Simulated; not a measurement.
**CH$_{8}$N$_{2}$OSi (SMILES N[SiH2]NCO): density, localisation and related maps**

```yaml
atoms:
  - { symbol: N, position_ang: [-0.9526, -1.0998, 1.8293] }
  - { symbol: Si, position_ang: [-0.1067, -1.1701, 0.3306] }
  - { symbol: N, position_ang: [0.6202, 0.3702, 0.0214] }
  - { symbol: C, position_ang: [0.7337, 1.0483, -1.2334] }
  - { symbol: O, position_ang: [0.1213, 2.3067, -1.2426] }
  - { symbol: H, position_ang: [-1.7214, -0.4597, 1.9880] }
  - { symbol: H, position_ang: [-1.0097, -1.9157, 2.4260] }
  - { symbol: H, position_ang: [-0.9051, -1.4260, -0.9149] }
  - { symbol: H, position_ang: [0.8313, -2.3240, 0.5166] }
  - { symbol: H, position_ang: [1.1010, 0.8388, 0.7841] }
  - { symbol: H, position_ang: [0.3169, 0.3806, -2.0138] }
  - { symbol: H, position_ang: [1.7869, 1.2430, -1.5013] }
  - { symbol: H, position_ang: [-0.7955, 2.1729, -0.9753] }
```

The calculation used RKS PBE0-D4/def2-SVP.

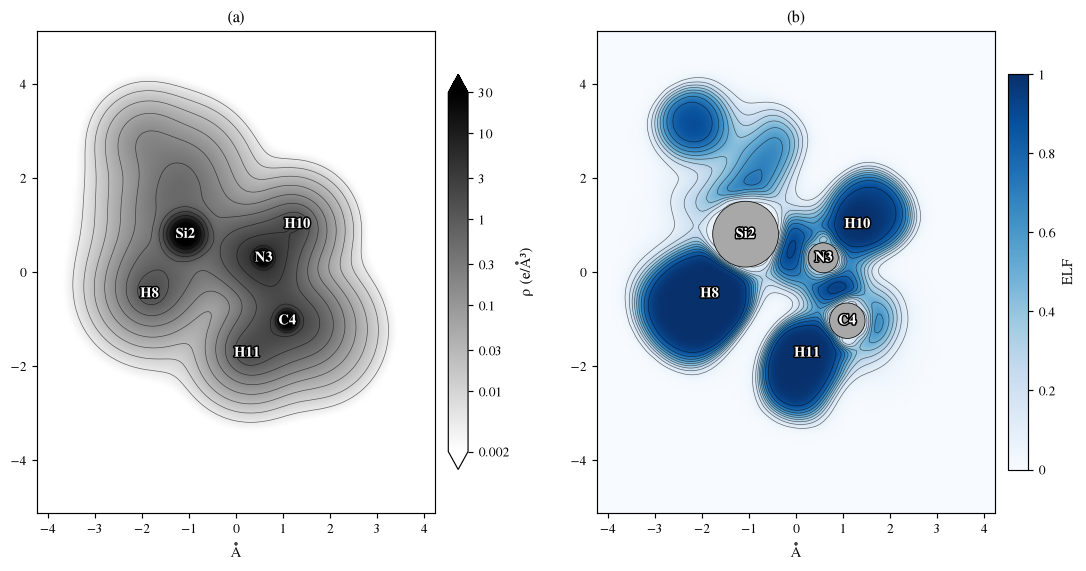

Figure 1. (a) electron density; (b) electron localisation function on the plane of atoms C4, N3 and H10. Grey discs cover the atomic cores in the ELF map.

### What do the fields say about this system?

The section cuts through Si, N, C and H sites.
C–N (1.43 Å): the density is about 2 e/Å³ at the midpoint; the ELF peaks at about 0.95 between the atoms; a shared electron pair.
Si–N (1.73 Å): ρ at the midpoint is about 1.1 e/Å³; the ELF peaks at about 0.90 between the atoms, as expected for a polar covalent bond.
N–H (1.02 Å): ρ is about 2.8 e/Å³ halfway; the ELF climbs to about 1 towards the hydrogen, as it does in any bond to H (an ordinary covalent bond to hydrogen).
C–H (1.11 Å): ρ at the midpoint is about 2 e/Å³; the ELF climbs to about 1 towards the hydrogen: an ordinary covalent bond to hydrogen.
Si–H (1.50 Å): ρ is about 0.76 e/Å³ halfway; the ELF climbs to about 1 towards the hydrogen.

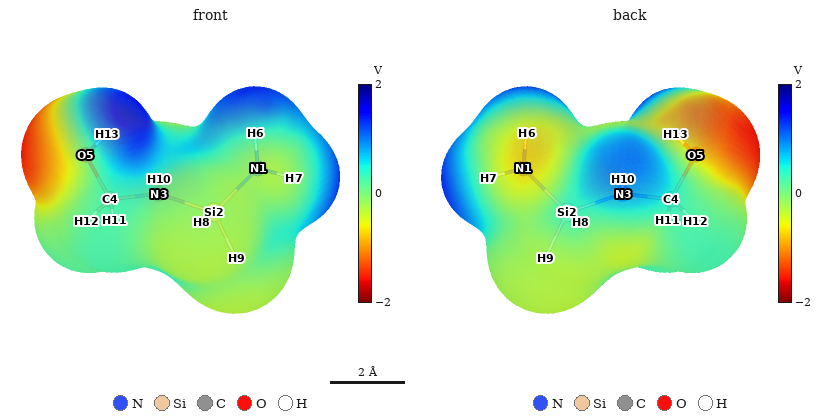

Figure 2. The molecular electrostatic potential painted on the density surface at 0.001 e/bohr³, seen from the front and from behind; the colour scale runs from red (negative) to blue (positive).

### Which sites attract a positive test charge, and which a negative one?

A positive charge is drawn to the negative regions and a negative charge to the positive ones. The most negative region (about −1.6 V) lies over O5, the most positive (about +1.6 V) over H13. O5 is a likely acceptor of a hydrogen bond.

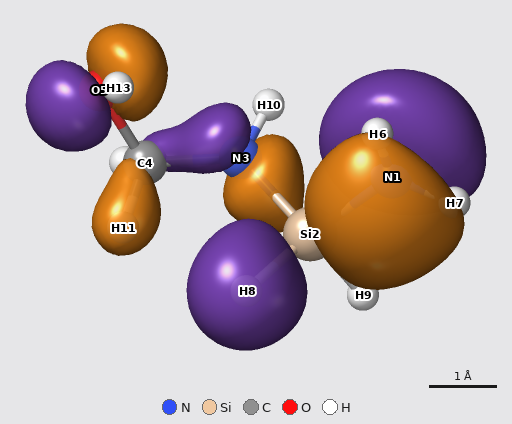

Figure 3. The HOMO−1 at ±0.08 Å⁻³ᐟ² (orange and purple are the two phases), seen at a tilt.

### Describe this orbital and give its energy.

It lies mainly on N1 (about 55 %), O5 (about 10 %) and H8 (about 5 %). Its energy is −7.30 eV.

Time and hardware: a run of the PBE0-D4/def2-SVP relaxation behind this (13 atoms in its input) took 97 s of wall time on 2 threads of Arm Neoverse N1, with a peak memory of 0.26 GiB. Command: `dft run input.yaml --threads 2 --pin off --max-ram 3072MiB --backend cpu --events-out ev --progress --plain --runs-dir out`. The host was shared with other jobs. The program was a development build.
